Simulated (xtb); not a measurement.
**Geometry relaxation of Al2H4O (part 1 of 5)**

- system: Al2H4O, SMILES [OH][AlH][AlH2]
- method: GFN1-xTB (xtb 6.7.1)

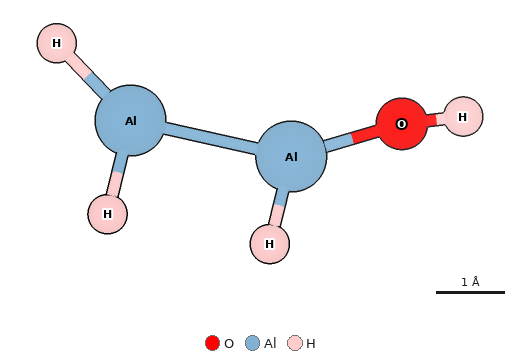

The starting structure (ball-and-stick view, seen at a tilt). Sticks mark near contacts. Bond lengths as drawn: Al–Al 2.44 Å, Al–H 1.43 to 1.59 Å, Al–O 1.74 Å and H–O 0.92 Å.

### Summary

```tsv
quantity	value
outcome	converged
electrons treated	16
total energy	−9.465355 hartree
dispersion energy	−0.001455 hartree
basis functions	32
HOMO	−10.71 eV
LUMO	−6.38 eV
dipole moment	0.81 D
hardware	1 thread of AMD EPYC (Zen 5), 16 GiB of memory available, shared host
peak memory	0.071 GiB
```

### Input file (start.xyz)
```
7

O     -1.82273    -0.89228    -1.18897
Al    -0.45235    -0.07380    -0.49291
Al     1.29984     0.05609     1.20037
H     -2.56617    -1.18560    -1.64742
H     -0.00201     1.19704    -0.96680
H      1.92712    -0.65104     2.47726
H      1.77878     1.42056     0.69616
```

### File .CHRG
```
0
```

### File .UHF
```
0
```

Command:
```bash
xtb start.xyz -o extreme --gfn 1 > start.out 2> xtb.err
```

### The program's output
```
* xtb version 6.7.1
   ID    Z sym.   atoms
    1    8 O      1
    2   13 Al     2, 3
    3    1 H      4-7

           -------------------------------------------------
          |                Calculation Setup                |
           -------------------------------------------------

          program call               : xtb start.xyz -o extreme --gfn 1
          coordinate file            : start.xyz
          omp threads                :                     1

           -------------------------------------------------
          |                 G F N 1 - x T B                 |
           -------------------------------------------------

      * Hamiltonian:
        H0-scaling (s, p, d)           1.850000    2.250000    2.000000
        zeta-weighting                 0.000000
      * Dispersion:
        s8                             2.400000
        a1                             0.630000
        a2                             5.000000
        s9                             0.000000
      * Repulsion:
        kExp                           1.500000
        rExp                           1.000000
      * Coulomb:
        alpha                          2.000000
        third order                    atomic
        anisotropic                    false
      * Halogen bond correction:
        rad-scale                      1.300000
        damping                        0.440000

          ...................................................
          :                      SETUP                      :
          :.................................................:
          :  # basis functions                  32          :
          :  # atomic orbitals                  30          :
          :  # shells                           16          :
          :  # electrons                        16          :
          :  # halogen bonds                     0          :
          :  max. iterations                   250          :
          :  Hamiltonian                  GFN1-xTB          :
          :  restarted?                      false          :
          :  GBSA solvation                  false          :
          :  PC potential                    false          :
          :  electronic temp.          300.0000000     K    :
          :  accuracy                    1.0000000          :
          :  -> integral cutoff          0.2500000E+02      :
          :  -> integral neglect         0.1000000E-07      :
          :  -> SCF convergence          0.1000000E-05 Eh   :
          :  -> wf. convergence          0.2000000E-04 e    :
          :  Broyden damping             0.4000000          :
          :  net charge                          0          :
          :  unpaired electrons                  0          :
          ...................................................

 iter      E             dE          RMSdq      gap      omega  full diag
   1     -9.4806187 -0.948062E+01  0.510E+00    4.33       0.0  T
   2     -9.4931653 -0.125466E-01  0.282E+00    4.33       1.0  T
   3     -9.4936916 -0.526287E-03  0.594E-01    4.24       1.0  T
   4     -9.4946841 -0.992488E-03  0.190E-01    4.28       1.0  T
   5     -9.4947812 -0.971504E-04  0.183E-02    4.29       2.1  T
   6     -9.4947821 -0.865717E-06  0.606E-03    4.29       6.2  T
   7     -9.4947822 -0.760691E-07  0.584E-04    4.29      64.8  T
   8     -9.4947822 -0.109575E-08  0.127E-04    4.29     298.4  T
   9     -9.4947822 -0.976996E-12  0.611E-05    4.29     618.7  T

   *** convergence criteria satisfied after 9 iterations ***

         #    Occupation            Energy/Eh            Energy/eV
      -------------------------------------------------------------
         1        2.0000           -0.7364986             -20.0411
         2        2.0000           -0.5826741             -15.8554
         3        2.0000           -0.5274080             -14.3515
         4        2.0000           -0.5051749             -13.7465
         5        2.0000           -0.4926841             -13.4066
         6        2.0000           -0.4827122             -13.1353
         7        2.0000           -0.4423737             -12.0376
         8        2.0000           -0.3734758             -10.1628 (HOMO)
         9                         -0.2159446              -5.8762 (LUMO)
        10                         -0.2116819              -5.7602
        11                         -0.1359552              -3.6995
        12                         -0.1326270              -3.6090
        13                         -0.1133332              -3.0840
       ...                                ...                  ...
        30                          1.8593960              50.5967
      -------------------------------------------------------------
                  HL-Gap            0.1575312 Eh            4.2866 eV
             Fermi-level           -0.2947102 Eh           -8.0195 eV

 SCC (total)                   0 d,  0 h,  0 min,  0.004 sec
 SCC setup                      ...        0 min,  0.000 sec (  1.458%)
 Dispersion                     ...        0 min,  0.000 sec (  0.650%)
 classical contributions        ...        0 min,  0.000 sec (  0.292%)
 integral evaluation            ...        0 min,  0.001 sec ( 25.597%)
 iterations                     ...        0 min,  0.001 sec ( 30.792%)
 molecular gradient             ...        0 min,  0.002 sec ( 38.799%)
 printout                       ...        0 min,  0.000 sec (  2.177%)

         :::::::::::::::::::::::::::::::::::::::::::::::::::::
         ::                     SUMMARY                     ::
         :::::::::::::::::::::::::::::::::::::::::::::::::::::
         :: total energy              -9.436059981677 Eh    ::
         :: gradient norm              0.110633793895 Eh/a0 ::
         :: HOMO-LUMO gap              4.286641362398 eV    ::
         ::.................................................::
         :: SCC energy                -9.494782167345 Eh    ::
         :: -> electrostatic           0.059701817451 Eh    ::
         :: repulsion energy           0.060142399229 Eh    ::
         :: dispersion energy         -0.001420213562 Eh    ::
         :: halogen bond corr.         0.000000000000 Eh    ::
         :: add. restraining           0.000000000000 Eh    ::
         :: total charge              -0.000000000000 e     ::
         :::::::::::::::::::::::::::::::::::::::::::::::::::::

      -----------------------------------------------------------
     |                   =====================                   |
     |                        A N C O P T                        |
     |                   =====================                   |
     |               Approximate Normal Coordinate               |
     |                Rational Function Optimizer                |
      -----------------------------------------------------------
      -----------------------------------------------------------
     |                   =====================                   |
     |                        A N C O P T                        |
     |                   =====================                   |
     |               Approximate Normal Coordinate               |
     |                Rational Function Optimizer                |
      -----------------------------------------------------------

          ...................................................
          :                      SETUP                      :
          :.................................................:
          :   optimization level           extreme          :
          :   max. optcycles                   200          :
          :   ANC micro-cycles                  20          :
          :   degrees of freedom                15          :
          :.................................................:
          :   RF solver                   davidson          :
          :   write xtbopt.log                true          :
          :   linear?                        false          :
          :   energy convergence         0.5000000E-07 Eh   :
          :   grad. convergence          0.5000000E-04 Eh/α :
          :   maxmium RF displ.          1.0000000          :
          :   Hlow (freq-cutoff)         0.1000000E-01      :
          :   Hmax (freq-cutoff)         5.0000000          :
          :   S6 in model hess.         20.0000000          :
          ...................................................

generating ANC from exact Hessian ...
Using Lindh-Hessian (1995)
 Shifting diagonal of input Hessian by    1.0437883523363325E-002
 Lowest  eigenvalues of input Hessian
    0.010000    0.010039    0.010230    0.000000    0.000000    0.000000
    0.000000    0.000000    0.000000    0.010947    0.011410    0.013034
    0.017489    0.033427    0.054052    0.253948    0.326923    0.434445
 Highest eigenvalues
    0.253948    0.326923    0.434445    0.452560    0.756067    1.811768

........................................................................
.............................. CYCLE    1 ..............................
........................................................................

 iter      E             dE          RMSdq      gap      omega  full diag
   1     -9.4947822 -0.949478E+01  0.925E-06    4.29       0.0  T
   2     -9.4947822 -0.360600E-12  0.217E-06    4.29   17406.3  T
   3     -9.4947822 -0.888178E-14  0.615E-07    4.29   61502.8  T
     SCC iter.                  ...        0 min,  0.001 sec
     gradient                   ...        0 min,  0.002 sec
 * total energy  :    -9.4360600 Eh     change       -0.9823253E-11 Eh
   gradient norm :     0.1106325 Eh/α   predicted     0.0000000E+00 (-100.00%)
   displ. norm   :     0.4531808 α      lambda       -0.2510884E-01
   maximum displ.:     0.3117554 α      in ANC's #6, #7, #9, ...

........................................................................
.............................. CYCLE    2 ..............................
........................................................................

 iter      E             dE          RMSdq      gap      omega  full diag
   1     -9.4987813 -0.949878E+01  0.199E-01    4.28       0.0  T
   2     -9.4989444 -0.163068E-03  0.680E-02    4.28       1.0  T
   3     -9.4989521 -0.770243E-05  0.277E-02    4.28       1.4  T
   4     -9.4989524 -0.348174E-06  0.120E-02    4.28       3.1  T
   5     -9.4989526 -0.170529E-06  0.170E-03    4.28      22.2  T
   6     -9.4989526 -0.668276E-08  0.159E-04    4.28     238.3  T
   7     -9.4989526 -0.746940E-10  0.387E-05    4.28     977.7  T
     SCC iter.                  ...        0 min,  0.001 sec
     gradient                   ...        0 min,  0.002 sec
 * total energy  :    -9.4524226 Eh     change       -0.1636261E-01 Eh
   gradient norm :     0.0385797 Eh/α   predicted    -0.1513277E-01 (  -7.52%)
   displ. norm   :     0.4334387 α      lambda       -0.7092817E-02
   maximum displ.:     0.2742594 α      in ANC's #5, #7, #8, ...

........................................................................
.............................. CYCLE    3 ..............................
........................................................................

 iter      E             dE          RMSdq      gap      omega  full diag
   1     -9.4957540 -0.949575E+01  0.178E-01    3.93       0.0  T
   2     -9.4959569 -0.202928E-03  0.649E-02    3.91       1.0  T
   3     -9.4959738 -0.168902E-04  0.363E-02    3.92       1.0  T
   4     -9.4959751 -0.133856E-05  0.133E-02    3.92       2.8  T
   5     -9.4959751 -0.352140E-07  0.505E-04    3.92      74.9  T
   6     -9.4959751 -0.710736E-09  0.650E-05    3.92     581.3  T
   7     -9.4959751 -0.170957E-10  0.406E-06    3.92    9299.1  T
     SCC iter.                  ...        0 min,  0.001 sec
     gradient                   ...        0 min,  0.002 sec
 * total energy  :    -9.4564547 Eh     change       -0.4032064E-02 Eh
   gradient norm :     0.0113996 Eh/α   predicted    -0.4212670E-02 (   4.48%)
   displ. norm   :     0.3208515 α      lambda       -0.1765772E-02
   maximum displ.:     0.2786617 α      in ANC's #5, #9, #4, ...

........................................................................
.............................. CYCLE    4 ..............................
........................................................................

 iter      E             dE          RMSdq      gap      omega  full diag
   1     -9.4977636 -0.949776E+01  0.115E-01    4.02       0.0  T
   2     -9.4978197 -0.560872E-04  0.356E-02    4.01       1.1  T
   3     -9.4978217 -0.199510E-05  0.148E-02    4.01       2.5  T
   4     -9.4978220 -0.292767E-06  0.692E-03    4.01       5.5  T
   5     -9.4978220 -0.438561E-07  0.606E-04    4.01      62.3  T
   6     -9.4978220 -0.714893E-09  0.121E-04    4.01     311.5  T
   7     -9.4978220 -0.298517E-10  0.873E-06    4.01    4329.6  T
     SCC iter.                  ...        0 min,  0.001 sec
     gradient                   ...        0 min,  0.002 sec
 * total energy  :    -9.4572052 Eh     change       -0.7505899E-03 Eh
   gradient norm :     0.0118591 Eh/α   predicted    -0.9737750E-03 (  29.73%)
   displ. norm   :     0.1906957 α      lambda       -0.7247690E-03
   maximum displ.:     0.1547359 α      in ANC's #5, #6, #3, ...

........................................................................
.............................. CYCLE    5 ..............................
........................................................................

 iter      E             dE          RMSdq      gap      omega  full diag
   1     -9.4983686 -0.949837E+01  0.490E-02    3.99       0.0  T
   2     -9.4983773 -0.869948E-05  0.222E-02    3.99       1.7  T
   3     -9.4983780 -0.699952E-06  0.120E-02    3.99       3.2  T
   4     -9.4983781 -0.183941E-06  0.254E-03    3.99      14.9  T
   5     -9.4983782 -0.652122E-08  0.114E-04    3.99     331.5  T
   6     -9.4983782 -0.471605E-10  0.281E-05    3.99    1343.4  T
     SCC iter.                  ...        0 min,  0.001 sec
     gradient                   ...        0 min,  0.002 sec
 * total energy  :    -9.4577269 Eh     change       -0.5216964E-03 Eh
   gradient norm :     0.0070674 Eh/α   predicted    -0.3755620E-03 ( -28.01%)
   displ. norm   :     0.2413357 α      lambda       -0.6024568E-03
   maximum displ.:     0.1939883 α      in ANC's #5, #4, #3, ...

........................................................................
.............................. CYCLE    6 ..............................
........................................................................

 iter      E             dE          RMSdq      gap      omega  full diag
   1     -9.4990939 -0.949909E+01  0.478E-02    3.99       0.0  T
   2     -9.4990942 -0.223308E-06  0.286E-02    3.99       1.3  T
   3     -9.4990941  0.907783E-08  0.205E-03    3.99      18.4  T
   4     -9.4990942 -0.191627E-07  0.570E-04    3.99      66.3  T
   5     -9.4990942 -0.273455E-08  0.608E-05    3.99     621.6  T
   6     -9.4990942 -0.995115E-11  0.170E-05    3.99    2226.3  T
     SCC iter.                  ...        0 min,  0.001 sec
     gradient                   ...        0 min,  0.002 sec
 * total energy  :    -9.4581424 Eh     change       -0.4154237E-03 Eh
   gradient norm :     0.0061228 Eh/α   predicted    -0.3187761E-03 ( -23.26%)
   displ. norm   :     0.3479900 α      lambda       -0.7444812E-03
   maximum displ.:     0.3003295 α      in ANC's #5, #3, #8, ...
```

Cost: the xtb run behind this (7 atoms in its input) needed 0.15 s (wall time) on one thread of AMD EPYC 9R45 (Zen 5). The machine was shared with other jobs.
